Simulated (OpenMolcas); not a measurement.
**Excited-state calculation of PH4 (charge +1) (part 1 of 2)**

The run: excited-state calculation of PH4 (phosphonium), charge +1, SMILES [PH4+]. Method and program: CASSCF/6-31G (OpenMolcas 26.06).

The geometry comes from this level: GFN2-xTB.

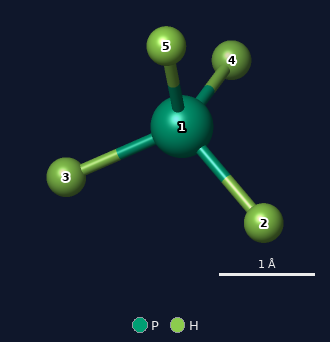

The input geometry (ball-and-stick view, seen at a tilt; atoms are numbered from 1 in the order of the input).

**Summary**

| quantity | value |
| --- | --- |
| outcome | converged |
| total energy | −342.725925 hartree |
| CASSCF energy | −342.725925 hartree |
| basis functions | 21 |
| hardware | 1 thread of Arm Neoverse V2, 24 GiB of memory available, shared host |
| wall time | 3.6 s |
| peak memory | 0.08 GiB |

**Notes**

The record of the run, not the program, notes: an active orbital turned away from the chosen space.

**Input**
```
&gateway
coord
5
angstrom
P       -0.000020       0.000000       0.000050
H        1.357460      -0.061330       0.210450
H       -0.617320      -1.016050       0.691010
H       -0.261860      -0.133750      -1.343340
H       -0.478250       1.211140       0.441830
basis = 6-31G
group = NoSym
ricd
&seward
&rasscf
fileorb = $CurrDir/step1.ScfOrb
spin = 1
nactel = 6 0 0
inactive = 6
ras2 = 6
ciroot = 3 3 1
orblisting = Few
orbappear = Compact
```

Launch command:
```bash
export MOLCAS_MEM=1860
pymolcas step2.input > step2.log
```

**The program's output**
```
--- Start Module: gateway ---

                                              &GATEWAY

                       available to each process: 1.9 GB of memory, 1 thread

++    Symmetry information:
      ---------------------

                    Character Table for C1

                             E
                    a        1  x, y, xy, Rz, z, xz, Ry, yz, Rx, I
--

++    Basis set information:
      ----------------------

      Basis set label: P.6-31G.........

      Electronic valence basis set:
      ------------------
      Associated Effective Charge  15.000000 au
      Associated Actual Charge     15.000000 au
      Nuclear Model: Point charge

      Shell  nPrim  nBasis  Cartesian Spherical Contaminant
         s      16       4        X
         p      10       3        X

      Basis set label: H.6-31G.........

      Electronic valence basis set:
      ------------------
      Associated Effective Charge   1.000000 au
      Associated Actual Charge      1.000000 au
      Nuclear Model: Point charge

      Shell  nPrim  nBasis  Cartesian Spherical Contaminant
         s       4       2        X
--

++    Molecular structure info:
      -------------------------

                    ************************************************
                    **** Cartesian Coordinates / bohr, angstrom ****
                    ************************************************

     Center  Label                x              y              z                     x              y              z
        1      P1              -0.000038       0.000000       0.000094             -0.000020       0.000000       0.000050
        2      H2               2.565228      -0.115897       0.397693              1.357460      -0.061330       0.210450
        3      H3              -1.166566      -1.920056       1.305820             -0.617320      -1.016050       0.691010
        4      H4              -0.494844      -0.252751      -2.538545             -0.261860      -0.133750      -1.343340
        5      H5              -0.903762       2.288723       0.834938             -0.478250       1.211140       0.441830

                    ***************************************
                    *    InterNuclear Distances / bohr    *
                    ***************************************

               1 P1            2 H2            3 H3            4 H4            5 H5
    1 P1       0.000000
    2 H2       2.598481        0.000000
    3 H3       2.598523        4.243344        0.000000
    4 H4       2.598731        4.243142        4.243849        0.000000
    5 H5       2.598448        4.243497        4.243185        4.243429        0.000000

                    *******************************************
                    *    InterNuclear Distances / angstrom    *
                    *******************************************

               1 P1            2 H2            3 H3            4 H4            5 H5
    1 P1       0.000000
    2 H2       1.375057        0.000000
    3 H3       1.375079        2.245481        0.000000
    4 H4       1.375189        2.245374        2.245748        0.000000
    5 H5       1.375039        2.245562        2.245397        2.245526        0.000000

                    **************************************
                    *    Valence Bond Angles / degree    *
                    **************************************
                          Atom centers                 Phi
                      2 H2       1 P1       3 H3       109.47
                      2 H2       1 P1       4 H4       109.46
                      2 H2       1 P1       5 H5       109.48
                      3 H3       1 P1       4 H4       109.48
                      3 H3       1 P1       5 H5       109.47
                      4 H4       1 P1       5 H5       109.47
--

            Nuclear Potential Energy             24.50379514 au

--- Stop Module: gateway /rc=_RC_ALL_IS_WELL_ ---

--- Start Module: seward ---

                                              &SEWARD

                       available to each process: 1.9 GB of memory, 1 thread

               SEWARD will generate:
                  Multipole Moment integrals up to order  2
                  Kinetic Energy integrals
                  Nuclear Attraction integrals (point charge)
                  One-Electron Hamiltonian integrals
                  Velocity integrals
                  Orbital angular momentum around ( -0.0000   0.0000   0.0001 )
                  Velocity quadrupole around ( -0.0000   0.0000   0.0001 )
                  RI decomposed two-electron repulsion integrals stored Cholesky style
                   - acCD auxiliary basis
                   - CD Threshold:   1.00E-04

                   Integrals are discarded if absolute value <: 1.00E-14
                   Integral cutoff threshold is set to       <: 1.00E-16

            Nuclear Potential Energy             24.50379514 au

      Basis set specifications :
      Symmetry species         a
      Basis functions           21

--- Stop Module: seward /rc=_RC_ALL_IS_WELL_ ---

--- Start Module: rasscf ---

                                              &RASSCF

                       available to each process: 1.9 GB of memory, 1 thread

      Header of the ONEINT file:
      --------------------------

      OrdInt status: non-squared

      Cartesian coordinates in angstrom:
      -----------------------------------------------------
      No.  Label        X            Y            Z
      -----------------------------------------------------
       1   P1        -0.00002000   0.00000000   0.00005000
       2   H2         1.35746000  -0.06133000   0.21045000
       3   H3        -0.61732000  -1.01605000   0.69101000
       4   H4        -0.26186000  -0.13375000  -1.34334000
       5   H5        -0.47825000   1.21114000   0.44183000
      -----------------------------------------------------
      Nuclear repulsion energy =   24.50379514

++    Wave function specifications:
      -----------------------------

      Number of closed shell electrons          12
      Number of electrons in active shells       6
      Max number of holes in RAS1 space          0
      Max nr of electrons in RAS3 space          0
      Number of inactive orbitals                6
      Number of active orbitals                  6
      Number of secondary orbitals               9
      Spin quantum number                      0.0
      State symmetry                             1
--

++    Orbital specifications:
      -----------------------

      Symmetry species                           1
                                                 a
      Frozen orbitals                            0
      Inactive orbitals                          6
      Active orbitals                            6
      RAS1 orbitals                              0
      RAS2 orbitals                              6
      RAS3 orbitals                              0
      Secondary orbitals                         9
      Deleted orbitals                           0
      Number of basis functions                 21
--

++    CI expansion specifications:
      ----------------------------

      Number of CSFs                           175
      Number of spin combinations              210
      Number of determinants                   400
      Number of root(s) required                 3
      Root chosen for geometry opt.              3
      CI roots used                              1     2     3
      weights                                0.333 0.333 0.333
      highest root included in the CI            3
      max. size of the explicit Hamiltonian    175
--

++    Optimization specifications:
      ----------------------------

      RASSCF algorithm: LK RI/DF
      Maximum number of macro iterations       200
      Maximum number of SX iterations          100
      Threshold for RASSCF energy            1.000E-08
      Threshold for max MO rotation          1.000E-01
      Threshold for max BLB element          1.000E-04
      Level shift parameter                  5.000E-01
      Make Quasi-Newton update
--

      The MO-coefficients are taken from the file:
      step1.ScfOrb
      Title: SCF orbitals

      Total molecular charge    1.00

      ************************************************************************************************************************
      *                                            Wave function control section                                             *
      ************************************************************************************************************************

                                         RASSCF iterations: Energy and convergence statistics
                                         ----------------------------------------------------

          iter iter root      energy       change     param      element    value   shift minimum  type update hh:mm:ss
 Nr of preliminary CI iterations:   1
        1   1    7    0  -342.37734830    0.00E+00   4.67E-02    6  13 1  3.74E-02*  0.16   0.00    SX    NO    0:00:00
        2   1    8    0  -342.38242468   -5.08E-03*  2.95E-02   10  19 1  5.29E-03*  0.16   0.00    SX    NO    0:00:00
        3   1    7    0  -342.38344027   -1.02E-03*  2.08E-02   10  16 1  3.44E-03*  0.16   0.00    SX    NO    0:00:00
        4   1    7    0  -342.38387833   -4.38E-04*  1.52E-02   10  16 1  2.42E-03*  0.16   0.00    SX    NO    0:00:00
        5   1    7    0  -342.38412700   -2.49E-04*  9.17E-02   12  13 1 -1.72E-03*  0.16   2.50    QN   YES    0:00:00
        6   1    7    0  -342.38494963   -8.23E-04*  1.75E-01*  12  13 1 -3.59E-03*  0.16   2.50    QN   YES    0:00:00
        7   1    9    0  -342.38608944   -1.14E-03*  2.06E-01*  12  13 1 -5.58E-03*  0.16   1.45    QN   YES    0:00:00
        8   1    8    0  -342.38639488   -3.05E-04*  5.10E-02   10  16 1 -8.78E-03*  0.16   0.65    QN   YES    0:00:00
        9   1    8    0  -342.38729102   -8.96E-04* -4.39E-02   10  16 1 -6.43E-03*  0.16   2.17    QN   YES    0:00:00
       10   1    8    0  -342.38869274   -1.40E-03* -4.55E-02   12  13 1 -3.64E-03*  0.16   2.25    LS   YES    0:00:00
       11   1    8    0  -342.38930310   -6.10E-04* -8.01E-02    7  13 1  3.46E-03*  0.16   1.22    QN   YES    0:00:00
       12   1    8    0  -342.38982376   -5.21E-04* -5.84E-02    7  13 1  2.35E-03*  0.16   1.84    LS   YES    0:00:00
       13   1    8    0  -342.38997046   -1.47E-04* -1.23E-02    7  18 1 -1.59E-03*  0.16   1.18    QN   YES    0:00:00
       14   1    8    0  -342.39003049   -6.00E-05* -2.47E-02   10  18 1 -1.07E-03*  0.16   2.36    QN   YES    0:00:00
       15   1    8    0  -342.39015983   -1.29E-04* -2.61E-01*   8  20 1  2.07E-03*  0.16   2.50    QN   YES    0:00:00
       16   1   18    0  -342.38652009    3.64E-03* -9.32E-02    7  19 1 -3.03E-02*  0.15   0.26    LS   YES    0:00:00
       17   1   18    0  -342.38970665   -3.19E-03* -4.12E-02    7  18 1  1.84E-02*  0.16   1.92    SX   YES    0:00:00
       18   1   13    0  -342.39225473   -2.55E-03* -3.46E-02    6  12 1 -6.99E-03*  0.16   1.98    LS   YES    0:00:00
       19   1   13    0  -342.39306513   -8.10E-04* -4.90E-02    8  20 1 -4.94E-03*  0.16   1.17    QN   YES    0:00:00
       20   1   12    0  -342.39355730   -4.92E-04* -3.94E-02    8  20 1 -3.92E-03*  0.15   1.91    LS   YES    0:00:00
       21   1   13    0  -342.39370510   -1.48E-04* -2.64E-02    8  20 1 -3.08E-03*  0.15   1.14    QN   YES    0:00:00
       22   1   12    0  -342.39387417   -1.69E-04* -2.67E-02    6  13 1  1.77E-03*  0.15   2.09    LS   YES    0:00:00
       23   1   12    0  -342.39394397   -6.98E-05* -1.21E-02    8  20 1  1.95E-03*  0.15   1.16    QN   YES    0:00:00
       24   1   12    0  -342.39400941   -6.54E-05* -4.67E-02    8  20 1  1.19E-03*  0.15   2.50    QN   YES    0:00:00
       25   1   13    0  -342.39419295   -1.84E-04*  4.69E-02    7  21 1  1.95E-03*  0.16   1.45    QN   YES    0:00:00
       26   1   14    0  -342.39436027   -1.67E-04*  5.88E-02    8  20 1 -3.35E-03*  0.16   1.39    QN   YES    0:00:00
       27   1   14    0  -342.39461400   -2.54E-04* -8.84E-02    8  20 1 -5.01E-03*  0.16   1.56    QN   YES    0:00:00
       28   1   14    0  -342.39511244   -4.98E-04* -1.27E-01*   7  13 1 -6.27E-03*  0.15   1.69    QN   YES    0:00:00
       29   1   17    0  -342.39596074   -8.48E-04*  1.45E-01*   7  13 1 -6.02E-03*  0.15   1.76    QN   YES    0:00:00
       30   1   17    0  -342.39697496   -1.01E-03*  7.81E-02    6  11 1  7.38E-03*  0.14   1.44    QN   YES    0:00:00
       31   1   17    0  -342.39771463   -7.40E-04* -4.07E-02   11  21 1  4.78E-03*  0.14   1.45    QN   YES    0:00:00
       32   1   15    0  -342.39806987   -3.55E-04* -1.84E-02    8  20 1  2.97E-03*  0.14   1.53    QN   YES    0:00:00
       33   1   14    0  -342.39820992   -1.40E-04*  2.64E-02    6  11 1 -1.56E-03*  0.14   1.33    QN   YES    0:00:00
       34   1   14    0  -342.39824235   -3.24E-05*  1.39E-02    7  19 1 -6.48E-04*  0.14   0.93    QN   YES    0:00:00
       35   1   13    0  -342.39825572   -1.34E-05* -3.18E-03    8  20 1 -5.80E-04*  0.14   0.96    QN   YES    0:00:00
       36   1   12    0  -342.39825957   -3.85E-06* -2.29E-03    8  20 1 -3.33E-04*  0.14   1.73    LS   YES    0:00:00
       37   1   12    0  -342.39826038   -8.10E-07*  1.20E-03    6  11 1  1.90E-04*  0.14   0.99    QN   YES    0:00:00
       38   1   11    0  -342.39826101   -6.28E-07* -1.38E-03    6  11 1  9.72E-05   0.14   1.64    QN   YES    0:00:00
       39   1   10    0  -342.39826131   -3.00E-07* -6.42E-04    8  20 1  6.51E-05   0.14   1.32    QN   YES    0:00:00
       40   1   10    0  -342.39826141   -1.02E-07* -8.90E-04    8  20 1  4.84E-05   0.14   1.87    QN   YES    0:00:00
       41   1    8    0  -342.39826149   -7.84E-08*  5.86E-04    6   9 1  2.60E-05   0.14   1.46    QN   YES    0:00:00
       42   1    8    0  -342.39826152   -3.46E-08* -4.56E-04   10  16 1 -1.77E-05   0.14   1.73    QN   YES    0:00:00
       43   1    8    0  -342.39826154   -2.00E-08*  1.29E-04    8  20 1 -1.61E-05   0.14   1.36    QN   YES    0:00:00
       44   1    7    0  -342.39826155   -4.76E-09  -3.83E-05    6  16 1 -7.33E-06   0.14   1.32    QN   YES    0:00:00
      Convergence after 44 iterations
       45   1    7    0  -342.39826155   -8.99E-10  -3.83E-05    7  19 1  2.53E-06   0.14   1.32    QN   YES    0:00:00
```
